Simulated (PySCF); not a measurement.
## Electronic structure of BH3···B3FH6 (arachno-B4H10 (F for H, site b on B)) in real space

| atom | x (Å) | y (Å) | z (Å) |
| --- | --- | --- | --- |
| B | 0.0543 | 1.7266 | 1.5647 |
| B | -0.2878 | -0.7932 | 0.4915 |
| B | -0.4859 | -0.4872 | -1.7290 |
| B | 1.0453 | -1.1814 | -0.3334 |
| H | 1.1448 | 1.6038 | 1.9818 |
| H | -0.9956 | -1.5515 | 1.0465 |
| H | -1.0022 | -1.3336 | -2.3547 |
| F | 2.2729 | -1.6117 | -0.2693 |
| H | -0.1977 | 0.2569 | 1.0915 |
| H | -0.0757 | 2.2954 | 0.5459 |
| H | -1.0550 | -0.4001 | -0.6012 |
| H | 0.7867 | -0.9031 | -1.5967 |
| H | -0.8227 | 1.7902 | 2.3417 |
| H | -0.3814 | 0.5891 | -2.1793 |

Geometry: GFN2-xTB.

The calculation used PBE0/pcSseg-1, SCF density, in a water solvent model, non-relativistic (PySCF).

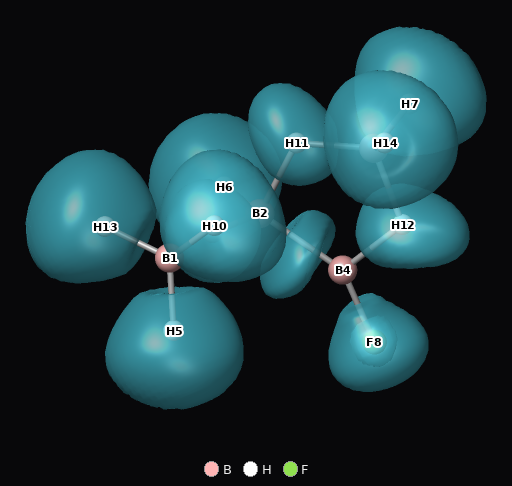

Figure 1. Isosurface of the electron localisation function at 0.75 (cyan), seen at a tilt. Only the valence region is drawn (cores and ρ < 0.01 e/Å³ removed).

> Where are the electrons localised?

The ELF exceeds this value in one region between bonded B–B atoms (shared pairs), nine regions around hydrogen nuclei and one region on F in which the atom's valence shell and bonds are merged. Along the contacts the grid gives the following. B1···H9 (1.56 Å): the ELF climbs to about 1 towards the hydrogen, whose own shell it is. B–F (1.30 Å): the ELF peaks at about 0.85 between the atoms, as expected for a shared but strongly polarised pair.

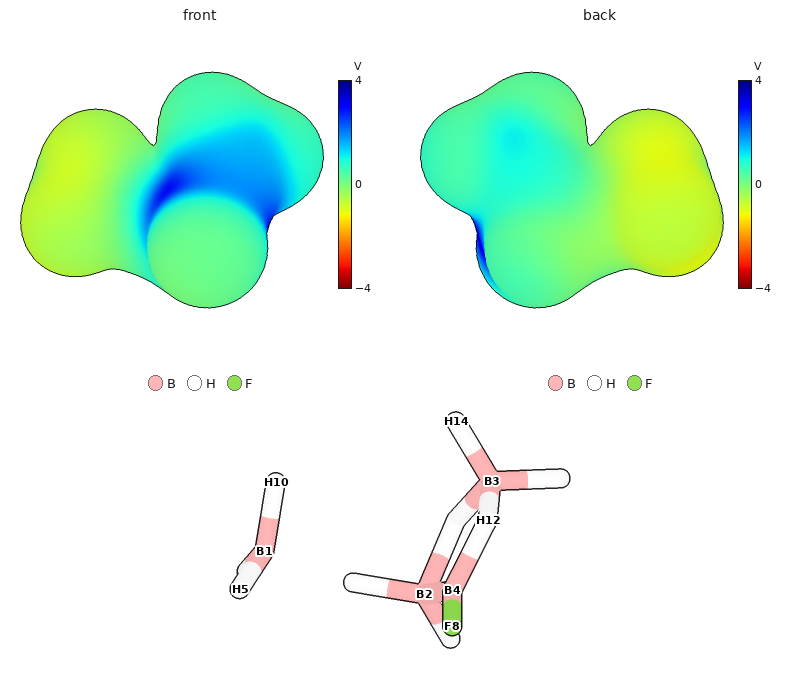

Figure 2. The molecular electrostatic potential painted on the density surface at 0.002 e/bohr³, seen from the front and from behind; red is negative and blue positive. The bare structure is drawn below in the same view.

> Where is the surface potential most negative and most positive?

The most negative region (about −1.0 V, or −23 kcal/mol for a unit charge) lies over H13, the most positive (about +3.1 V, or +71 kcal/mol for a unit charge) over B4.

> How polar is the complex by this calculation?

Its dipole moment is 4.07 D.

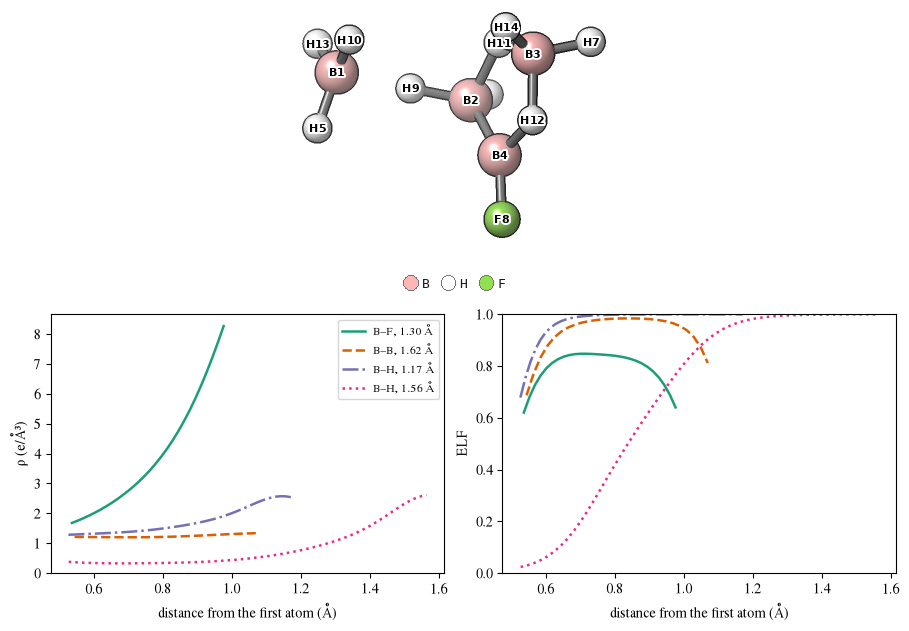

Figure 3. Electron density and electron localisation function along straight lines between neighbouring atoms. The curves leave out the atomic cores. The structure is drawn too.

> What can be read from the curves?

B–F (1.30 Å): the density is about 2.3 e/Å³ at the midpoint; the ELF peaks at about 0.85 between the atoms, as expected for a polar covalent bond.
B–B (1.62 Å): ρ at the midpoint is about 1.2 e/Å³; the ELF peaks at about 1 between the atoms, as expected for a shared electron pair.
B–H (1.17 Å): the density is about 1.3 e/Å³ at the midpoint; the ELF climbs to about 1 towards the hydrogen: an ordinary covalent bond to hydrogen.
B1···H9 (1.56 Å): the density falls to about 0.33 e/Å³ on the way; the ELF climbs to about 1 towards the hydrogen.

Time and hardware: the PBE0/pcSseg-1 NMR shielding run behind this (14 atoms in its input) took 13 s of wall time on one thread of Arm Neoverse V1, with a peak memory of 0.68 GiB. The host was shared with other jobs, which can slow a run.
